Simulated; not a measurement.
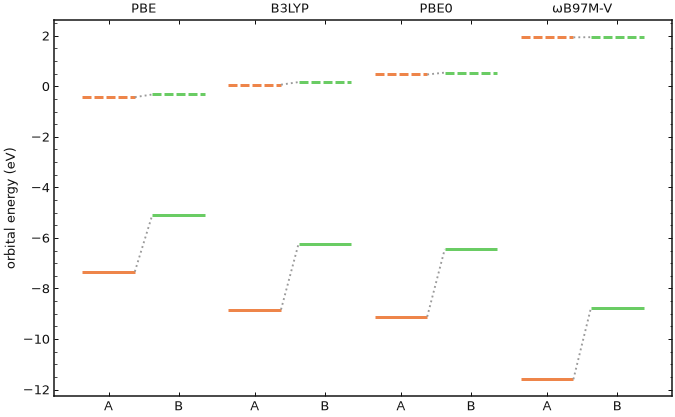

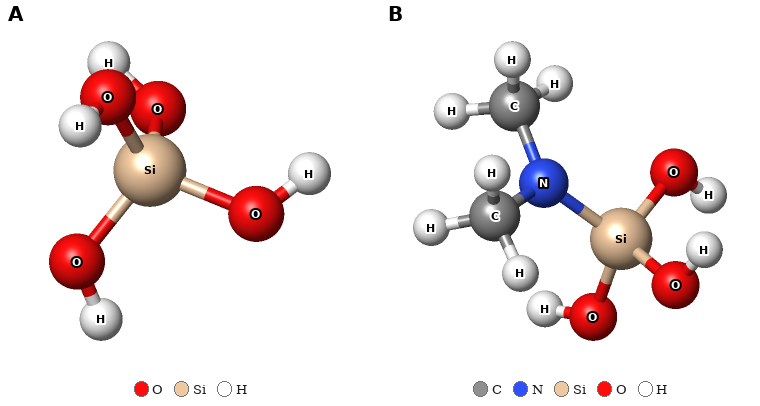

One change: A, SiH₄O₄ (SMILES O[Si](O)(O)O), becomes B, C₂H₉NO₃Si (SMILES CN(C)[Si](O)(O)O). OH on Si is replaced by C₂H₆N (bound through N). HOMO (solid) and LUMO (dashed) computed in def2-TZVPP at PBE0-D4/def2-TZVP geometries, both minima by their frequencies, gas phase. Empty levels above zero depend strongly on the basis.

Q: What does the change do to HOMO and LUMO?

A: PBE: the HOMO rises by 2.25 eV, the LUMO rises by 0.10 eV, and the separation goes from 6.91 to 4.76 eV. B3LYP: the HOMO rises by 2.60 eV, the LUMO rises by 0.10 eV, and the separation goes from 8.90 to 6.40 eV. PBE0: the HOMO rises by 2.68 eV, the LUMO rises by 0.07 eV, and the separation goes from 9.58 to 6.98 eV. ωB97M-V: the HOMO rises by 2.82 eV, the LUMO hardly moves, and the separation goes from 13.53 to 10.71 eV.

Q: Do the functionals agree on the effect?

A: They agree on the direction for both levels; the HOMO shift lies between 2.25 and 2.82 eV and the LUMO shift between 0.01 and 0.10 eV, while the separations themselves differ by up to 6.6 eV between functionals.

Caveats: one conformer of each flexible molecule.
